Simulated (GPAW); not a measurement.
## Magnetic state of Co2 Os5 Co2 0001 from several starts

Does Co2 Os5 Co2 0001 prefer parallel or opposed moments, or none?

Main program and level: GPAW 26.7.0; PBE; plane waves with GPAW's PAW setups, scalar-relativistic.

## (1) The starting structure

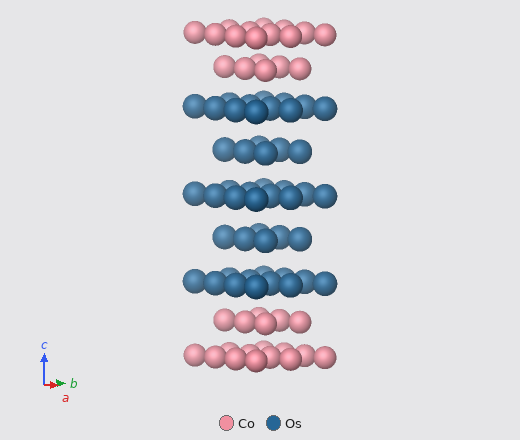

The cell as given, from the side, with the c axis up (cobalt pink, osmium blue). 3×2×1 cells are drawn. Some periodic images of atoms are drawn too.

The cell holds 9 atoms: 4 Co and 5 Os. Its edges and angles: a = 2.734 Å, b = 2.734 Å, c = 27.958 Å, α = 90.0°, β = 90.0°, γ = 120.0°. ideal sites on the substrate's mesh, layer spacings from atomic volumes, unrelaxed, 12 A of vacuum. Vacuum lies along c.

## (2) Run 1 (ferro ++++)

Parallel moments need no larger cell; this start tests for a ferromagnetic state only.

Input file order1.py:

```python
import json
import numpy as np
from ase import Atoms
from ase.parallel import paropen, parprint
from gpaw import GPAW

atoms = Atoms(['Co', 'Co', 'Os', 'Os', 'Os', 'Os', 'Os', 'Co', 'Co'],
    cell=[[2.734, 0.0, 0.0],
         [-1.367, 2.367713, 0.0],
         [0.0, 0.0, 27.957787]],
    scaled_positions=[[0.0, 0.0, 0.214609],
         [0.333333, 0.666667, 0.275942],
         [0.0, 0.0, 0.345287],
         [0.333333, 0.666667, 0.422643],
         [0.0, 0.0, 0.5],
         [0.333333, 0.666667, 0.577357],
         [0.0, 0.0, 0.654713],
         [0.333333, 0.666667, 0.724058],
         [0.0, 0.0, 0.785391]],
    pbc=True,
    magmoms=[1.8, 1.8, 0.0, 0.0, 0.0, 0.0, 0.0, 1.8, 1.8])
atoms.calc = GPAW(mode={'name': 'pw', 'ecut': 450},
    xc='PBE',
    kpts={'size': (20, 20, 1), 'gamma': True},
    occupations={'name': 'fermi-dirac', 'width': 0.05},
    convergence={'density': 1e-05, 'energy': 1e-05},
    maxiter=200,
    mixer={'name': 'pulay', 'beta': 0.03, 'nmaxold': 8, 'weight': 100},
    symmetry={'tolerance': 1e-4},
    txt='order1.txt')
e = atoms.get_potential_energy(force_consistent=True)
res = {'free_energy': e, 'energy_sigma0': atoms.get_potential_energy(), 'fermi_energy': atoms.calc.get_fermi_level()}
res['moments'] = atoms.get_magnetic_moments().tolist()
res['total'] = atoms.get_magnetic_moment()
parprint('site moments (muB):', np.round(res['moments'], 3))
parprint(f"total moment: {res['total']:.3f} muB")
parprint(f'free energy: {e:.6f} eV')
atoms.calc.write('order1.gpw')
with paropen('results.json', 'w') as f:
    json.dump(res, f)
```

Started as:

```bash
> OMP_NUM_THREADS=1 mpirun -n 4 gpaw python order1.py > order1.log
```

Numbers of over 12 decimals in the logs are rounded to 6 here.

Log:

```text
site moments (muB): [ 1.844  1.364 -0.059 -0.045  0.039 -0.045 -0.059  1.364  1.844]
total moment: 6.120 muB
free energy: -85.494676 eV

--- order1.txt ---
Input parameters:
  mode=PW(ecut=450),
  convergence={'density': 1e-05, 'energy': 1e-05},
  kpts=MonkhorstPack(size=(20, 20, 1), gamma=True),
  maxiter=200,
  mixer=Pulay(name='pulay', nmaxold=8, beta=0.03, weight=100, sigma=0.015, g_ss=None),
  occupations=Occupations(name='fermi-dirac', width=0.05),
  symmetry=Symmetry(tolerance=0.0001),
  xc=XC(name='PBE')

Diagonalizing LCAO Hamiltonian
Converting LCAO to pw mode

       Co

        Co

       Os

        Os

       Os

        Os

       Os
        Co

       Co

Atoms  # Å, Bohr magnetons
|   | symbol |         x |        y |         z |    initial magnetic moments |
|---|--------|-----------|----------|-----------|-----------------------------|
| 0 |     Co |  0.000000 | 0.000000 |  5.999993 | ( 0.0000,  0.0000,  1.8000) |
| 1 |     Co | -0.000001 | 1.578476 |  7.714728 | ( 0.0000,  0.0000,  1.8000) |
| 2 |     Os |  0.000000 | 0.000000 |  9.653460 | ( 0.0000,  0.0000,  0.0000) |
| 3 |     Os | -0.000001 | 1.578476 | 11.816163 | ( 0.0000,  0.0000,  0.0000) |
| 4 |     Os |  0.000000 | 0.000000 | 13.978893 | ( 0.0000,  0.0000,  0.0000) |
| 5 |     Os | -0.000001 | 1.578476 | 16.141624 | ( 0.0000,  0.0000,  0.0000) |
| 6 |     Os |  0.000000 | 0.000000 | 18.304327 | ( 0.0000,  0.0000,  0.0000) |
| 7 |     Co | -0.000001 | 1.578476 | 20.243059 | ( 0.0000,  0.0000,  1.8000) |
| 8 |     Co |  0.000000 | 0.000000 | 21.957794 | ( 0.0000,  0.0000,  1.8000) |

Unit cell  # Å
| periodic |         x |        y |         z |   lengths |     angles |
|----------|-----------|----------|-----------|-----------|------------|
|      yes |  2.734000 | 0.000000 |  0.000000 |  2.734000 |  90.000000 |
|      yes | -1.367000 | 2.367713 |  0.000000 |  2.734000 |  90.000000 |
|      yes |  0.000000 | 0.000000 | 27.957787 | 27.957787 | 120.000005 |

Number of symmetries: 12

BZ-sampling:
  Number of BZ points: 400
  Number of IBZ points: 44

  Monkhorst-Pack size: [20, 20, 1]
  Monkhorst-Pack shift: [0.025, 0.025, 0.0]

K-points  # in reciprocal-cell coordinates
|     |                                coordinates |     weight |
|-----|--------------------------------------------|------------|
|   0 | ( -0.00000000,  -0.00000000,   0.00000000) | 0.00250000 |
|   1 | (  0.05000000,  -0.00000000,   0.00000000) | 0.01500000 |
|   2 | (  0.10000000,  -0.05000000,   0.00000000) | 0.01500000 |
|   3 | (  0.10000000,  -0.00000000,   0.00000000) | 0.01500000 |
|   4 | (  0.15000000,  -0.05000000,   0.00000000) | 0.03000000 |
|   5 | (  0.15000000,  -0.00000000,   0.00000000) | 0.01500000 |
|   6 | (  0.20000000,  -0.10000000,   0.00000000) | 0.01500000 |
|   7 | (  0.20000000,  -0.05000000,   0.00000000) | 0.03000000 |
|   8 | (  0.20000000,  -0.00000000,   0.00000000) | 0.01500000 |
|   9 | (  0.25000000,  -0.10000000,   0.00000000) | 0.03000000 |
| ... |                                            |            |
|  43 | (  0.50000000,   0.50000000,   0.00000000) | 0.00750000 |

Plane wave coefficients: 3949
Cutoff: 450.000000 eV

Spin-components: 2 (collinear spins)
Bands:           72
Projectors:      54
Spin-degeneracy: 1
Datatype:        complex128

Parallelization:
  kpt:    4
  domain: 1
  band:   1

Density:
  Valence electrons: 106.0
  Components: 2
  Grid points: [ 14  14 140]
  Charge: 0.0  # |e|

Potential:
  Grid points: [ 14  14 140]

species:
  Co:
    name:    Cobalt
    Z:       27.0
    valence: 9
    core:    18
    charge:  0.0  # [|e|]
    compensation charges:
      type: gauss
      rc: 0.32  # [Å]
      lmax: 2
    cutoffs:
      filter: 1.87  # [Å]
      core: 2.55  # [Å]
    projectors
    | kind |    occ | energy [eV] | rcut [Å] |
    |------|--------|-------------|----------|
    |   4s |  2.000 |      -5.469 |    1.005 |
    |   4p |  0.000 |      -1.277 |    1.058 |
    |   3d |  7.000 |      -8.205 |    1.005 |
    |    s |        |      21.742 |    1.005 |
    |    p |        |      25.934 |    1.058 |
    |    d |        |      19.007 |    1.005 |

    Using partial waves for Co as LCAO basis

  Os:
    name:    Osmium
    Z:       76.0
    valence: 14
    core:    62
    charge:  0.0  # [|e|]
    compensation charges:
      type: gauss
      rc: 0.39  # [Å]
      lmax: 2
    cutoffs:
      filter: 2.36  # [Å]
      core: 2.55  # [Å]
    projectors
    | kind |    occ | energy [eV] | rcut [Å] |
    |------|--------|-------------|----------|
    |   6s |  2.000 |      -6.125 |    1.349 |
    |   5p |  6.000 |     -50.878 |    1.397 |
    |   6p |  0.000 |      -1.276 |    1.397 |
    |   5d |  6.000 |      -6.274 |    1.244 |
    |    s |        |      21.086 |    1.349 |
    |    d |        |      20.938 |    1.244 |

    Using partial waves for Os as LCAO basis

Reference energy: -2496230.624816  # eV

eigensolver:
  PPCG
  Converge bands: occupied
  niter=2

density mixing:
  Pulay-Mixer
  Linear mixing parameters: 0.03
  Old densities: 8
  Fourier metric: weight=100, sigma=0.015

occupation numbers:
  Fermi-Dirac:
    width: 0.0500  # eV

poisson solver:
  ecut: 3600.000000  # eV

xc functional:
  name: PBE with 2 nearest neighbor stencil

convergence criteria:
- Maximum integral of absolute [dens]ity change: 1e-05 electrons / valence electron
- Maximum [total energy] change in last 3 cyles: 1e-05 eV / valence electron
- Maximum integral of absolute [eigenst]ate change: 4e-08 eV^2 / valence electron
maximum number of iterations: 200

SCF iterations
|iter     |      energy | eigst |  dens |  magmom |
|---------|-------------|-------|-------|---------|
|iter:   1|       0s |  -97.403324 | +0.48 |       |  +7.2071|
|iter:   2|       9s | -161.796094 | +0.31 | -0.69 |  +7.0229|
|iter:   3|      19s |  -87.503590 | -0.45 | -0.47 |  +6.9882|
|iter:   4|      29s |  -86.977480 | -1.68 | -1.08 |  +6.9616|
|iter:   5|      38s |  -86.257317 | -1.85 | -1.13 |  +6.8671|
|iter:   6|      48s |  -85.712853 | -1.54 | -1.23 |  +6.6989|
|iter:   7|      58s |  -85.395613 | -1.88 | -1.32 |  +6.5878|
|iter:   8|      67s |  -85.396968 | -2.89 | -1.48 |  +6.5868|
|iter:   9|      77s |  -85.387291 | -3.37 | -1.48 |  +6.5777|
|iter:  10|      86s |  -85.566154 | -1.54 | -1.48 |  +6.5722|
[... 29 iterations left out ...]
|iter:  40|     363s |  -85.461629c| -7.91c| -4.32 |  +6.1200|
|iter:  41|     368s |  -85.461630c| -8.02c| -4.35 |  +6.1199|
|iter:  42|     372s |  -85.461629c| -7.60c| -4.38 |  +6.1200|
|iter:  43|     382s |  -85.461629c| -7.74c| -4.47 |  +6.1202|
|iter:  44|     387s |  -85.461629c| -8.03c| -4.58 |  +6.1201|
|iter:  45|     391s |  -85.461629c| -8.28c| -4.68 |  +6.1200|
|iter:  46|     396s |  -85.461629c| -7.97c| -4.73 |  +6.1200|
|iter:  47|     400s |  -85.461628c| -8.22c| -4.91 |  +6.1200|
|iter:  48|     405s |  -85.461629c| -8.13c| -4.97 |  +6.1200|
|iter:  49|     410s |  -85.461629c| -8.57c| -5.09c|  +6.1200|

Converged in 49 steps
Energy contributions relative to reference atoms: (reference = -2496230.624816)

Energy contributions:
  Kinetic:          54.316969
  Coulomb:         -52.425418
  Zero:             -0.061061
  External:          0.000000
  Xc:              -87.259073
  Entropy:          -0.066094
  Spinorbit:         0.000000
  ----------------------------
  Free energy:     -85.494676
  Extrapolated:    -85.461629

dipole moment: (-33.391639, -31.559590, -0.000052)  # |e|*Ang

Total magnetic moment: (0.000000, 0.000000, 6.119956)

Local magnetic moments
|        x |        y |         z |
|----------|----------|-----------|
| 0.000000 | 0.000000 |  1.844010 |  # Co   0
| 0.000000 | 0.000000 |  1.364385 |  # Co   1
| 0.000000 | 0.000000 | -0.058627 |  # Os   2
| 0.000000 | 0.000000 | -0.044785 |  # Os   3
| 0.000000 | 0.000000 |  0.038607 |  # Os   4
| 0.000000 | 0.000000 | -0.044785 |  # Os   5
| 0.000000 | 0.000000 | -0.058627 |  # Os   6
| 0.000000 | 0.000000 |  1.364385 |  # Co   7
| 0.000000 | 0.000000 |  1.844010 |  # Co   8

Fermi level: 7.109
Eigenvalues  # (at kpt = [-0.000, -0.000, 0.000])
| band index |      eig [eV] | occ [0-1] |      eig [eV] | occ [0-1] |
|------------|---------------|-----------|---------------|-----------|
|          0 |       -39.547 |     1.000 |       -39.557 |     1.000 |
|        ... |               |           |               |           |
|         50 |         5.271 |     1.000 |         6.718 |     1.000 |
|         51 |         5.356 |     1.000 |         6.718 |     1.000 |
|         52 |         5.356 |     1.000 |         6.882 |     0.989 |
|         53 |         6.004 |     1.000 |         6.884 |     0.989 |
|         54 |         6.004 |     1.000 |         7.067 |     0.700 |
|         55 |         6.187 |     1.000 |         7.067 |     0.700 |
|         56 |         6.228 |     1.000 |         7.489 |     0.001 |
|         57 |         6.228 |     1.000 |         7.489 |     0.001 |
|         58 |         6.463 |     1.000 |         7.845 |     0.000 |
|         59 |         6.463 |     1.000 |         7.845 |     0.000 |
|         60 |         7.229 |     0.083 |         7.938 |     0.000 |
|         61 |         7.229 |     0.083 |         7.938 |     0.000 |
|         62 |         8.030 |     0.000 |         8.173 |     0.000 |
|         63 |         8.051 |     0.000 |         8.264 |     0.000 |
|         64 |         8.051 |     0.000 |         8.264 |     0.000 |
|         65 |         8.204 |     0.000 |         8.326 |     0.000 |
|        ... |               |           |               |           |
|         71 |        12.064 |     0.000 |        12.123 |     0.000 |

No gap
No difference between direct/indirect transitions
```

Wall time 7.1 min (4 MPI ranks of Arm Neoverse V2, shared host); peak memory 1.4 GiB; 29 min of CPU time.

Spin moment in the augmentation sphere by atom:

| atom | spin moment in the augmentation sphere (μB) |
| --- | --- |
| Co1 | 1.84 |
| Co2 | 1.36 |
| Os3 | -0.06 |
| Os4 | -0.04 |
| Os5 | 0.04 |
| Os6 | -0.04 |
| Os7 | -0.06 |
| Co8 | 1.36 |
| Co9 | 1.84 |

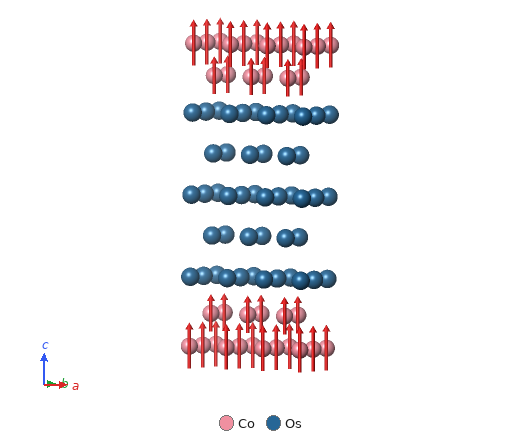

Spin moment in the augmentation sphere as arrows, the longest 1.84 μB. Up and down stand for the sign. Arrows give size and sign along the axis of quantisation, drawn up and down the page. 3×2×1 cells are drawn. Some periodic images of atoms are drawn too.

Read from the output:

```yaml
magnetization: 6.120 μB
final_state: ferromagnetic
```

After 49 cycles the largest moment stands at 1.84 μB.

[end of part 1 of 2]

[Logs and program files are shortened in this print: banners, set-up blocks, solver, clock and traceback lines can be left out without a mark of their own.]

[Logs are printed without paths, hosts, clocks, repeated set-up lines and the standing remarks that a program may print on its own settings, such as how far it seeks lower states.]

[Hosts, paths, dates, database ids (printed as entryN), source tags and the programs' standing remarks are cut or masked in the printed files.]

[Where a cell is said to come from a database of computed structures, the database is the Materials Project.]
